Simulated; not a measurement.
Molecular dynamics, with input and output: N (part 3 of 4)

N (Pa-3, 16 atoms in the cell); DFT PBE+D3(BJ), scalar-relativistic, plane waves, PAW; cutoff 420 eV, 2×2×2 k-mesh, Fermi–Dirac smearing of 0.1551 eV. The structure derives from a Materials Project entry. The run did not end well. It belongs to a series of runs on one base structure; here: dynamics (nve) at 1800 K, volume × 1.06. The run did not end well; see the last part.

Geometry of the input (Å; fractional positions):
```
-5.6696  5.6696  0.0000
0.0000  5.6696  -5.6696
-5.6696  0.0000  -5.6696
N  0.5287  0.5287  0.4139
N  0.0287  0.0287  0.9139
N  0.0287  0.9139  0.5287
N  0.5287  0.4139  0.0287
N  0.9139  0.5287  0.5287
N  0.4139  0.0287  0.0287
N  0.5287  0.0287  0.5287
N  0.0287  0.5287  0.0287
N  0.9713  0.9713  0.0861
N  0.4713  0.4713  0.5861
N  0.4713  0.5861  0.9713
N  0.9713  0.0861  0.4713
N  0.5861  0.9713  0.9713
N  0.0861  0.4713  0.4713
N  0.9713  0.4713  0.9713
N  0.4713  0.9713  0.4713
```

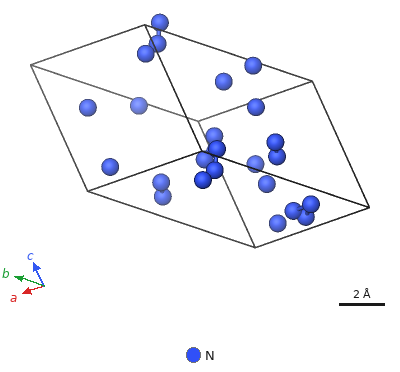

Figure 1. The geometry at step 16 of the log (ball-and-stick view of the cell of the calculation, seen at an oblique angle).

**Trajectory as extended XYZ, continued**
```
16
Lattice="-5.6696 5.6696 0.0000 0.0000 5.6696 -5.6696 -5.6696 0.0000 -5.6696" Properties=species:S:1:pos:R:3:forces:R:3 step=2 time_fs=8.0 energy=-6140.04949 temperature=2353.4 pressure_GPa=-2.85
N    -5.3921    6.0463   -5.3521    2.7987   3.3463   2.6099
N    -5.3345    0.0915   -5.4211    0.9332   0.7089   0.7089
N    -3.2295    5.3791   -8.2642   -5.1676  -5.3207   5.7859
N    -3.1559    5.4774   -2.5532   -0.3163  -0.2268   0.2856
N    -8.1112    8.1793   -5.9755   -2.6393   2.1783   2.1018
N    -2.4025    2.5180   -0.3799   -8.5189   9.0679   9.1757
N    -5.9780    3.2056   -3.0578    2.2756  -1.7952   2.0572
N    -0.3593    3.0886   -3.2464    7.6712  -6.9178   8.4011
N    -6.0918   10.8864   -5.9896   -0.9432  -0.6360  -0.7127
N    -5.9783    5.3391   -5.8998   -2.7778  -3.3523  -2.6295
N    -8.1096    5.9890   -8.8802    0.3275   0.2158  -0.2791
N    -8.3231    5.9729   -3.2363    5.1842   5.3392  -5.7385
N    -8.8427    9.0099  -10.8888    8.5280  -9.1213  -9.1886
N    -3.1814    3.1274   -5.3794    2.6033  -2.1851  -2.1043
N   -10.9669    8.0981   -8.1166   -7.6798   6.9292  -8.3777
N    -5.2565    8.3044   -8.0721   -2.2790   1.7695  -2.0958
16
Lattice="-5.6696 5.6696 0.0000 0.0000 5.6696 -5.6696 -5.6696 0.0000 -5.6696" Properties=species:S:1:pos:R:3:forces:R:3 step=4 time_fs=16.0 energy=-6141.10020 temperature=3672.8 pressure_GPa=8.13
N    -5.4161    6.1230   -5.3372   -0.4507  -0.6995  -0.4065
N    -5.3235   -0.1354   -5.4931    0.7217   0.4539   0.4246
N    -3.3441    5.3670   -8.2958    2.3415   2.5123  -2.8798
N    -3.1500    5.6071   -2.5973   -1.1763  -0.6003   1.0060
N    -8.0769    8.2024   -5.9349    4.9350  -3.5378  -3.2809
N    -2.4186    2.6639   -0.2942   -5.5351   6.1456   6.2559
N    -5.9338    3.2342   -2.9333   -4.3026   2.6572  -3.6172
N    -0.2550    2.9000   -3.1737  -25.4623  20.6941 -29.9530
N    -6.1905   10.7555   -5.9893   -0.7399  -0.2971  -0.4191
N    -5.9846    5.3084   -5.8285    0.4983   0.6910   0.3713
N    -8.0414    5.9862   -8.9300    1.1904   0.5841  -0.9900
N    -8.4212    5.9987   -3.3639   -2.3148  -2.4781   2.9782
N    -8.7321    9.0504  -10.9048    5.5563  -6.2620  -6.2857
N    -3.1708    3.0715   -5.4359   -5.0102   3.5157   3.2746
N   -11.0585    8.1346   -8.2121   25.4472 -20.6649  29.9913
N    -5.1962    8.4456   -7.9892    4.3016  -2.7140   3.5304
16
Lattice="-5.6696 5.6696 0.0000 0.0000 5.6696 -5.6696 -5.6696 0.0000 -5.6696" Properties=species:S:1:pos:R:3:forces:R:3 step=6 time_fs=24.0 energy=-6122.37315 temperature=331442.7 pressure_GPa=196.24
N    -5.4375    6.2093   -5.3244   -3.6868  -6.3963  -2.9594
N    -5.3072   -0.3602   -5.5653   -3.3044  -0.3095  -2.5955
N    -3.4352    5.3794   -8.3502   -3.0051  -3.2881   6.1768
N    -3.1519    5.7345   -2.6353    2.0695   0.5460  -1.6241
N    -8.0036    8.1934   -5.9248   -1.4457   0.7672   0.6763
N    -1.1623    1.3118   -1.7460    4.5991   3.2854  -2.3740
N    -5.9249    3.2863   -2.8410    1.0144  -0.5217   0.7173
N    -0.5525    3.0378   -3.5728    2.8201  -2.9350   4.7533
N    -6.2950   10.6296   -5.9887    2.6429   0.8829   1.4136
N    -5.9915    5.2675   -5.7566    3.7164   6.3467   2.9155
N    -7.9645    5.9848   -8.9854   -2.0230  -0.5867   1.6306
N    -8.5416    6.0014   -3.4645    2.5179   2.7904  -5.0072
N    -9.8931   10.5842   -9.3844    1.2043  -0.1336   0.3694
N    -3.2027    3.0468   -5.4623    1.2838  -0.8269  -0.7029
N   -10.7492    7.8460   -7.8335   -7.4236  -0.0228  -2.5101
N    -5.1005    8.5607   -7.8779   -0.9800   0.4019  -0.8798
16
Lattice="-5.6696 5.6696 0.0000 0.0000 5.6696 -5.6696 -5.6696 0.0000 -5.6696" Properties=species:S:1:pos:R:3:forces:R:3 step=8 time_fs=32.0 energy=-6120.96580 temperature=328978.3 pressure_GPa=195.96
N    -5.4957    6.2175   -5.3358    1.9807   3.2839   1.2789
N    -5.3433   -0.5814   -5.6848    2.7810   0.9301   0.7749
N    -3.5682    5.3564   -8.3183    6.7499   7.4811 -10.7707
N    -3.1244    5.8667   -2.6910    0.5382  -0.0462  -0.2979
N    -7.9114    8.1762   -5.9196  -10.9052   2.1675   1.3514
N     1.6813   -1.6824   -5.0201    3.4234  -4.4332  -2.0777
N    -5.9456    3.3430   -2.7709    9.6131  -3.3603   6.2682
N    -0.6713    3.0215   -3.7210    2.0323  -1.7613   2.5606
N    -6.3610   10.5192   -5.9654   -2.6409   0.0163  -0.6075
N    -5.9597    5.3030   -5.6622   -2.2347  -3.3264  -1.3821
N    -7.9125    5.9760   -9.0220   -0.4348   0.0142   0.3576
N    -8.6327    6.0313   -3.6226   -6.7137  -7.4816  10.8084
N   -12.5090   13.8390   -6.0791   10.4967  -1.5756  -0.6373
N    -3.2608    3.0277   -5.4852   -3.5199   3.0013   2.3811
N   -10.7246    7.6331   -7.6623   -2.0783   1.7685  -2.8214
N    -4.9742    8.6664   -7.7528   -9.0880   3.3217  -7.1865
16
Lattice="-5.6696 5.6696 0.0000 0.0000 5.6696 -5.6696 -5.6696 0.0000 -5.6696" Properties=species:S:1:pos:R:3:forces:R:3 step=10 time_fs=40.0 energy=-6022.74862 temperature=1076350.7 pressure_GPa=710.63
N    -5.5187    6.2715   -5.3203   -0.3502  -1.5481  -0.4788
N    -5.3556   -0.7837   -5.7924   -0.4391   0.1184  -0.0862
N    -3.6785    5.3668   -8.2863    6.0823   6.7823 -11.7271
N    -3.0888    5.9952   -2.7423  473.7807 334.9626  57.6284
N    -7.3670    8.1915   -4.4018    7.1033   3.4225   4.9577
N     4.0919   -4.8682   -9.9537   -1.4822   1.5255   0.4621
N    -5.7843    3.3453   -2.5935  -35.8821   8.8007 -23.5165
N    -0.7237    2.9447   -3.7685   -7.7917  -3.1692  -4.6962
N    -6.4416   10.4243   -5.9522    0.6788   0.3276  -0.0036
N    -5.9675    5.2908   -5.5978    0.5057   1.2988   0.3169
N    -7.8637    5.9799   -9.0527   32.9463   3.0214 -14.1703
N    -8.7478    6.0302   -3.7778   -6.2116  -6.9776  11.7828
N   -14.9055   17.0038   -2.7963  -505.5409 -339.1569 -43.5939
N    -3.5490    3.2173   -5.2946    0.3380  -0.5522  -0.2103
N   -10.7976    7.4831   -7.6186    0.2999   0.5605   0.4264
N    -5.0160    8.8206   -7.7643   35.9629  -9.4161  22.9084
16
Lattice="-5.6696 5.6696 0.0000 0.0000 5.6696 -5.6696 -5.6696 0.0000 -5.6696" Properties=species:S:1:pos:R:3:forces:R:3 step=12 time_fs=48.0 energy=-6095.29646 temperature=2609555.4 pressure_GPa=1577.04
N    -5.5388    6.3116   -5.3136   10.5248  -2.1091  20.6814
N    -5.3082   -0.9770   -5.8827  -12.3155   0.3362  -0.0051
N    -3.7957    5.3708   -8.2730    5.2701   5.5497 -11.4843
N     7.3217   13.4398   -1.5136    0.4420   1.9984  -0.1045
N    -6.0954    8.3111   -1.2002    7.7897  -7.6558  -6.7826
N     5.9538   -8.1775  -16.5646   11.3081   2.4398   3.0612
N    -6.3269    3.5737   -2.8357    0.0208  -0.3429  -0.7308
N    -0.9513    2.8138   -3.9629    0.2591  -0.2180   0.2342
N    -6.5683   10.3401   -5.9311   12.0056   0.2536   0.4742
N    -5.9748    5.2864   -5.5294   -5.9649 -14.3330  -1.2929
N    -7.1014    6.0559   -9.3836    0.1787  -0.0495   0.1811
N    -8.8578    6.0332   -3.9133   -5.1464  -5.8093  11.2211
N   -28.4681   12.5668   -0.4685   -6.1404  16.3218 -18.9756
N    -3.8819    3.4779   -5.0205  -10.6594  -2.4893  -1.4971
N   -10.8542    7.4380   -7.5645   -8.2824   7.7431   5.6419
N    -4.2658    8.8487   -7.3560    0.7102  -1.6359  -0.6222
16
Lattice="-5.6696 5.6696 0.0000 0.0000 5.6696 -5.6696 -5.6696 0.0000 -5.6696" Properties=species:S:1:pos:R:3:forces:R:3 step=14 time_fs=56.0 energy=-6017.23180 temperature=3095565.4 pressure_GPa=1913.08
N    -5.3354    6.2717   -4.8886   -2.0801  -6.5321  -4.0841
N    -5.2665   -1.1803   -6.0059    2.3214   0.0778   1.3405
N    -3.6946    5.5988   -8.7265  -155.0167 -170.7188 447.2293
N    17.6253   20.8577   -0.2267   -0.4438   2.0963  -0.9226
N    -4.5667    8.3236    1.9329   -0.0091   5.1929  -5.3663
N     7.9580  -11.4397  -23.0603   -1.3486   0.8755   0.7420
N    -6.8410    3.8463   -3.0356   -4.9604  -2.7382  -1.2596
N    -1.1670    2.6948   -4.1987    0.8531  -0.6343   1.0983
N    -6.1140   10.0431   -6.6824   -2.3641  -0.0573  -1.3359
N    -6.0786    5.0144   -5.4872    2.8972   5.8762   2.5550
N    -6.3437    6.1048   -9.7326   -0.1418   0.2143  -0.1290
N    -9.1757    5.8065   -3.6005  154.9707 170.8395 -447.0174
N   -42.7296    8.6536    2.3132    4.9646   1.9608   1.0186
N    -4.5569    3.6001   -4.8344    0.6793  -7.0738   7.5012
N   -10.9674    7.6021   -7.4860   -0.2694   0.9732  -0.9214
N    -3.4594    8.9157   -6.9937   -0.0525  -0.3519  -0.4486
16
Lattice="-5.6696 5.6696 0.0000 0.0000 5.6696 -5.6696 -5.6696 0.0000 -5.6696" Properties=species:S:1:pos:R:3:forces:R:3 step=16 time_fs=64.0 energy=-6031.96034 temperature=4838161.2 pressure_GPa=2983.84
N    -5.2769    5.9333   -4.6721   -7.5492  -8.7478  -7.2114
N    -5.0824   -1.4280   -6.2807   -2.7600   1.0515  -3.5249
N    -7.8380    2.8081    1.9705   -0.0673  -0.1806  -0.6281
N    27.8513   28.2273    1.0921  -33.8500 -31.1932  17.8292
N    -2.8667    8.5542    5.1025  -88.0368 -235.8190 325.4418
N     9.7247  -14.6355  -29.4721   15.2196  -4.0610  -4.3357
N    -7.3961    4.0466   -3.2193    2.9606  -0.1396   1.1752
N    -1.3545    2.5592   -4.4038   -0.3300  -0.1083   0.1033
N    -5.2211    9.5697   -8.0944   -2.9252   1.2921   4.9224
N    -6.0160    5.0988   -5.3459    7.5180   9.1127   7.5843
N    -5.5809    6.2050  -10.1457   54.4030  64.1308  20.5681
N    -6.1070    9.2948  -13.0488    0.7347  -7.9810   1.8785
N   -57.4374    5.0409    5.9684  -18.1499 -34.5739 -41.0116
N    -4.3815    2.7603   -5.8856   -3.2670  -1.3399  -5.1268
N   -10.9918    7.7460   -7.5324    1.5833   5.4833   3.9052
N    -2.7389    8.9324   -6.7462   74.5162 243.0740 -321.5697
16
Lattice="-5.6696 5.6696 0.0000 0.0000 5.6696 -5.6696 -5.6696 0.0000 -5.6696" Properties=species:S:1:pos:R:3:forces:R:3 step=18 time_fs=72.0 energy=-6075.60414 temperature=5763064.6 pressure_GPa=3477.78
N    -4.1300    5.9946   -3.5315    5.8170   6.2573   4.4486
N    -4.9855   -1.5849   -6.7647    0.3110  -0.5525  -0.9850
N   -12.8809    0.7378   14.1240   -2.1144   0.2334   0.2239
N    37.3022   34.8990    2.9046   -3.3095  -1.4363  -0.8677
N    -3.0961    3.6294   15.5502    1.3675   1.3632  -3.9614
N    11.6144  -17.7928  -35.9416   -0.2567   2.7074   1.2073
N    -7.8803    4.1270   -3.3929   -1.8301   0.5824   4.4648
N    -1.5597    2.3683   -4.7023   -3.5675  -0.8750   0.9046
N    -4.3288    9.1503   -9.2412    2.4622  -4.5755  -2.6192
N    -6.9417    4.6910   -6.2449    2.8130   1.3613  -2.7029
N    -3.6191    7.7928  -10.1413    0.5643   5.0165   3.7357
N    -3.0217   12.5181  -22.4561   -0.2238  -0.5998   0.7510
N   -72.4868    0.7831    8.7713    0.9495  -1.6039   1.0190
N    -3.3654    1.1618   -8.4295   -2.3074  -7.1434  -5.7754
N   -10.9109    7.9742   -7.5237   -4.8067   2.8901  -1.9850
N    -0.4229   14.2635  -13.6937    4.1315  -3.6252   2.1418
16
Lattice="-5.6696 5.6696 0.0000 0.0000 5.6696 -5.6696 -5.6696 0.0000 -5.6696" Properties=species:S:1:pos:R:3:forces:R:3 step=20 time_fs=80.0 energy=-6078.21192 temperature=6163819.7 pressure_GPa=3739.62
N    -1.5326    6.8241   -1.2263   -1.4967  -1.8303  -0.8570
N    -4.9161   -1.6353   -7.2445  -12.8406   1.3983   0.1909
N   -17.9349   -1.3020   26.3849    8.6622  -1.6595   2.0821
N    46.6670   41.6514    4.7331    0.8264  34.6427  20.9945
N    -3.3822   -1.2949   25.8860    0.3716  49.4283  18.9517
N    13.3972  -20.7359  -42.3081    1.1496   5.2947  -1.4179
N    -8.4948    4.1163   -3.4880   -2.4324  -6.6200  -1.1719
N    -2.8967   -0.4805   -7.2190    1.9831   2.0529   1.2508
N    -3.3408    8.6084  -10.4484    3.0083   2.1087   1.4713
N    -9.0070    3.4973   -8.4457    1.7432 -54.7575 -18.6633
N    -1.9421    9.6135  -10.0008   -3.8716   3.8708  -7.5522
N     1.3266   18.1322  -29.7566   -0.4753 -35.5646 -19.9532
N   -87.3674   -3.4110   11.6532   -1.5891   0.7123   2.2687
N    -2.4189   -0.5773  -11.0181    2.1010  -6.2924   5.1405
N   -10.8548    8.2396   -7.6046   -0.9309   1.4110  -2.1494
N     1.9841   19.4672  -20.6102    3.7911   5.8044  -0.5855
16
Lattice="-5.6696 5.6696 0.0000 0.0000 5.6696 -5.6696 -5.6696 0.0000 -5.6696" Properties=species:S:1:pos:R:3:forces:R:3 step=22 time_fs=88.0 energy=-6076.81625 temperature=20629497.3 pressure_GPa=12508.05
N     1.0144    7.5789    0.9727    0.1216   1.5408   0.5285
N    -5.1485   -1.6446   -7.6648   61.6835  36.0552  39.9486
N   -22.7865   -3.3188   38.7111    6.4929   4.6073 -10.3802
N    56.0298   49.1820    7.0151   -4.5244   3.8381   2.4021
N    -3.7556   -5.1309   36.6440   -0.3164  -3.5703  -1.4447
N    15.2236  -23.5734  -48.7471    6.4302  -1.4628  -5.1421
N    -9.1725    3.9769   -3.5812    0.7501   2.2102   0.2090
N     7.5902    2.4795   -2.0462   16.9873  -7.6052 -14.3479
N    -2.1845    8.1303  -11.6828    2.3176   1.9503  -2.4722
N   -23.8780   -7.2413  -20.8340   -2.1304  -2.4755  -0.1492
N    -0.6090   11.6432  -10.0227   -2.1429   0.1888   1.4192
N     6.8962   25.4298  -35.3929  -10.4741  -0.0413  18.5924
N  -102.2013   -7.6283   14.5477  -65.6162 -26.7889 -41.9338
N    -1.4354   -2.4596  -13.3509   -3.8236  -2.3269   1.0925
N   -10.7368    8.5304   -7.7681   -6.6945  -4.8328  10.7294
N     4.4406   24.7591  -27.5131    0.9395  -1.2871   0.9484
16
Lattice="-5.6696 5.6696 0.0000 0.0000 5.6696 -5.6696 -5.6696 0.0000 -5.6696" Properties=species:S:1:pos:R:3:forces:R:3 step=24 time_fs=96.0 energy=-6044.45975 temperature=20912985.9 pressure_GPa=12703.54
N     3.5310    8.4372    3.1813    4.7647  -2.9392   1.9364
N    -3.9202   -0.8921   -7.3036   -8.8007  -1.2306   8.4481
N   -27.4821   -5.1298   50.7680    1.1855  -4.6709  -3.0227
N    65.2649   56.7710    9.4372   -1.9212  -0.4846   1.2285
N    -4.2461   -8.9908   47.5093    2.4182   6.1664  -2.6327
N    17.1703  -26.5436  -55.3321  -94.2799 -124.1273   5.3749
N    -9.8061    3.8638   -3.6666   -0.9031  -6.9210   0.9862
N    31.3007   13.5685   12.5456   -3.6401   0.9256   3.2396
N    -0.9464    7.7291  -12.9832   -4.2365   0.9831  -4.6490
N   -51.6523  -26.4125  -42.9903  -15.1652   3.0579  20.0259
N     0.6484   13.6939  -10.0214  162.6329 174.0380 -20.1506
N    12.2422   32.7555  -40.5890    0.2693   2.3440   0.0146
N  -118.5068  -12.4023   16.5118    8.8950   1.4506  -8.4073
N    -0.5364   -4.4820  -15.6751  -53.1817 -51.5424  -1.9267
N   -10.7022    8.7513   -7.7617    1.3605   2.2066   1.8254
N     6.9278   29.9962  -34.3433    0.6025   0.7439  -2.2907
16
Lattice="-5.6696 5.6696 0.0000 0.0000 5.6696 -5.6696 -5.6696 0.0000 -5.6696" Properties=species:S:1:pos:R:3:forces:R:3 step=27 time_fs=108.0 energy=-6050.39028 temperature=23403232.2 pressure_GPa=14219.56
N     7.1098    9.6892    6.9620   35.6442 114.7963 246.8324
N    -2.3453    0.1591   -6.6822   -5.8426  11.0982  -4.7837
N   -38.3205   -7.5898   68.6808  -19.2346 -97.7368 -264.7006
N    80.9950   68.8351   12.9452   -9.9207   8.2861   4.5040
N    -4.9623  -14.5619   63.9117   -3.9214 -27.0522  -4.8564
N    15.1451  -36.4949  -65.0576   -1.6119 -16.3791  12.9595
N   -10.8931    3.3805   -3.6575  -14.4140  10.0678  23.1087
N    67.2047   31.3978   35.2956    1.3115  -1.6578   1.6733
N     0.6269    7.2344  -14.9833   10.2799  -8.3048  -4.2330
N   -93.7452  -55.2562  -75.2685    5.8548 -11.1024   4.7280
N     7.5751   23.0994  -10.4468   -0.0048   0.2233   0.0884
N    20.3588   43.8199  -48.3642   -8.2865  16.0256  -4.5877
N  -142.7211  -19.4324   19.2482    9.9385   0.7167  -8.4984
N     3.4172   -9.5886  -19.7620    1.2368   1.0247   0.0489
N   -10.6055    9.3013   -7.7918   -1.3933  -0.2029  -0.2591
N    10.4472   36.7203  -45.7429    0.3641   0.1972  -2.0245
16
Lattice="-5.6696 5.6696 0.0000 0.0000 5.6696 -5.6696 -5.6696 0.0000 -5.6696" Properties=species:S:1:pos:R:3:forces:R:3 step=29 time_fs=116.0 energy=-6075.70754 temperature=23137105.0 pressure_GPa=14026.09
N     9.6577   12.8768   15.5648  -17.4647  28.9509 -50.2012
N    -1.4254    1.0912   -6.3703   18.5114 -28.0097  48.6085
N   -47.4527  -11.1386   74.9197   -4.7049  -2.4438  -3.4831
N    93.9471   78.0746   15.1805   -6.4622  -4.1133   4.6029
N    -5.4506  -18.7506   74.7544   -0.3999   2.7983   0.5128
N    11.4960  -45.0194  -71.3038  -15.7655  10.1508   9.5319
N   -11.9812    3.2509   -3.1293    1.9602  -0.8891  -1.2066
N    90.5122   45.4652   52.1684   -3.2169   0.4999  -5.3256
N     1.7750    6.6186  -16.4139    3.8790  -2.5673   0.5271
N  -121.6613  -74.7827  -96.5628   -0.1652   3.9673   3.2530
N    11.8878   30.1409  -10.4584   -1.7721  -0.3704   0.5518
N    25.5976   51.4622  -53.6366   -0.8976  -0.4013   0.1166
N  -158.6461  -24.1020   20.9197   -0.4508  -0.1079  -0.6708
N     8.0976  -13.2117  -23.3543    3.7708   2.6921  -8.2228
N    -9.4367    9.2354   -8.4184    1.9373   0.9450   3.4276
N    12.3697   39.5024  -54.5727   21.2410 -11.1015  -2.0218
```

The PBE+D3(BJ) dynamics run behind this (16 atoms in its input) was stopped at its time limit after 2.7 min of wall time on 4 threads (processor not recorded). Command: `dft run input.yaml --threads 4 --pin off --max-ram 5120MiB --backend cpu --events-out ev --progress --plain --runs-dir out`. The program was a development build.
